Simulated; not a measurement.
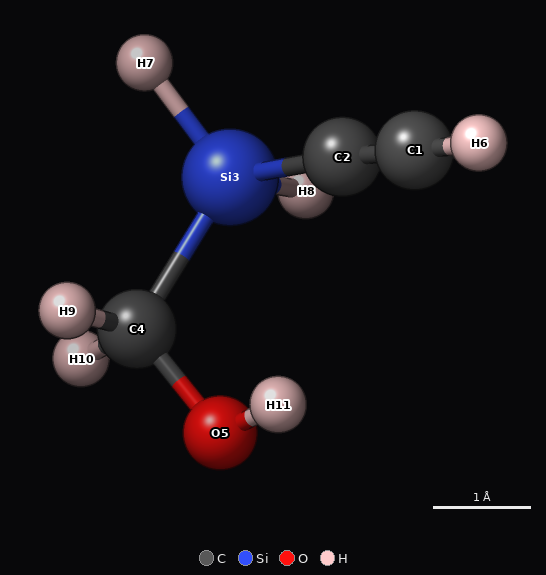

The input geometry of run A (ball-and-stick view, seen at a tilt; atoms are numbered from 1 in the order of the input). Bond lengths as drawn: C–C 1.21 Å, C–H 1.07 to 1.10 Å, C–O 1.42 Å, C–Si 1.83 to 1.89 Å, H–O 0.96 Å and H–Si 1.48 to 1.49 Å.

**Two runs on C3H6OSi**

System: C3H6OSi, SMILES C#C[SiH2]CO.
Method of run A: RKS PBE0-D4/def2-TZVPP.

The geometry comes from this level: PBE0-D4/def2-TZVP. Text and figures count atoms from 1; the logs count them from 0 in places.

The input, run A:
```yaml
crystal:
  periodic: [false, false, false]
  atoms:
    - {symbol: C, position_ang: [-1.499882, 0.876894, 1.851825]}
    - {symbol: C, position_ang: [-0.664297, 0.179794, 1.329733]}
    - {symbol: Si, position_ang: [0.581486, -0.820016, 0.435199]}
    - {symbol: C, position_ang: [0.779122, 0.012551, -1.249392]}
    - {symbol: O, position_ang: [-0.475563, 0.229965, -1.872772]}
    - {symbol: H, position_ang: [-2.235618, 1.484105, 2.328313]}
    - {symbol: H, position_ang: [1.853784, -0.825730, 1.203267]}
    - {symbol: H, position_ang: [0.063374, -2.203802, 0.303729]}
    - {symbol: H, position_ang: [1.348710, 0.947009, -1.143014]}
    - {symbol: H, position_ang: [1.357082, -0.632310, -1.917153]}
    - {symbol: H, position_ang: [-1.042996, 0.694538, -1.249233]}
basis:
  gaussian: {orbitals: def2-TZVPP}
hamiltonian: {xc: pbe0, dispersion: d4}
output: {orbitals: {seedname: orbitals}}
```

Hardware: 4 threads of Oxide Virtual Turin-like, 27 GiB of memory available, shared host.

Output (run A):
```
Functional definition: PBE0
  parameter a = 0.25
  parameter kappa = 0.804
  parameter beta = 0.06672455060314922
  exchange = (1 - a)*pbe_x(kappa = kappa, mu = beta*pi^2/3) + a*exact_x
  correlation = pbe_c(beta = beta)
1336 factors; their error is unknown
mean field evaluation 1: about -13116.0580 eV, gradient 6.2e1 eV
mean field evaluation 2: about -13111.3944 eV, gradient 7.8e1 eV
mean field evaluation 4: about -13124.1680 eV, gradient 4.6e0 eV
mean field evaluation 8: about -13124.2342 eV, gradient 4.4e-1 eV
mean field evaluation 16: about -13124.2344 eV, gradient 2.7e-5 eV
mean field -13124.23439862 eV, -482.3067182237 hartree, gradient 2.7e-5 eV, S^2 0.000000; 0 other end points of the search recorded, 0 dependent functions left out
reference -13124.23443147 eV, -482.3067194309 hartree; 23, 23 occupied and 227, 227 virtual orbitals, 1336 factors
Total energy: -13124.42112389 eV, -482.3135802507 hartree
```

The input of run B differs as follows (lines with − go, lines with + come):
```diff
-  gaussian: {orbitals: def2-TZVPP}
+  gaussian: {orbitals: def2-SVP}
```

What does this change do to the results?

The total energy of run B is 205.5 kcal/mol higher, which measures the change of settings and not a stability. The HOMO goes from −7.55 to −7.37 eV. The LUMO goes from −0.31 to −0.08 eV. The basis functions go from 250 to 104.

Output (run B):
```
Functional definition: PBE0
  parameter a = 0.25
  parameter kappa = 0.804
  parameter beta = 0.06672455060314922
  exchange = (1 - a)*pbe_x(kappa = kappa, mu = beta*pi^2/3) + a*exact_x
  correlation = pbe_c(beta = beta)
1161 factors; their error is unknown
mean field evaluation 1: about -13109.2673 eV, gradient 5.1e1 eV
mean field evaluation 2: about -13107.3793 eV, gradient 6.0e1 eV
mean field evaluation 4: about -13115.2553 eV, gradient 2.4e0 eV
mean field evaluation 8: about -13115.3215 eV, gradient 1.9e-1 eV
mean field -13115.32154506 eV, -481.9791768967 hartree, gradient 3.5e-5 eV, S^2 0.000000; 0 other end points of the search recorded, 0 dependent functions left out
reference -13115.32157139 eV, -481.9791778644 hartree; 23, 23 occupied and 81, 81 virtual orbitals, 1161 factors
Total energy: -13115.50826381 eV, -481.9860386842 hartree
```

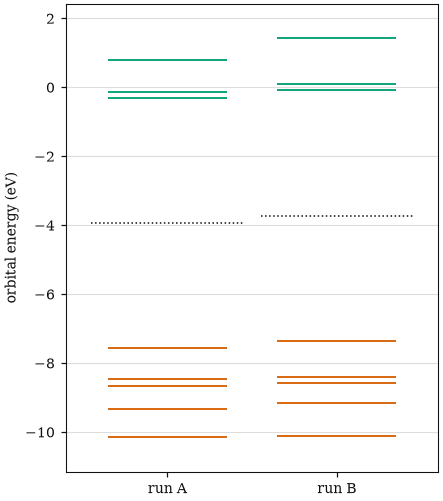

The five highest filled and three lowest empty orbital energies of the two runs; the dotted lines part filled from empty levels. The HOMO–LUMO gap is 7.24 eV in run A and 7.29 eV in run B.

The two runs side by side:

```csv
quantity,run A,run B
outcome,converged,converged
total energy (hartree),−482.313580,−481.986039
HOMO (eV),−7.55,−7.37
LUMO (eV),−0.31,−0.08
basis functions,250,104
wall time (shared host),2.2 s,1.2 s
```
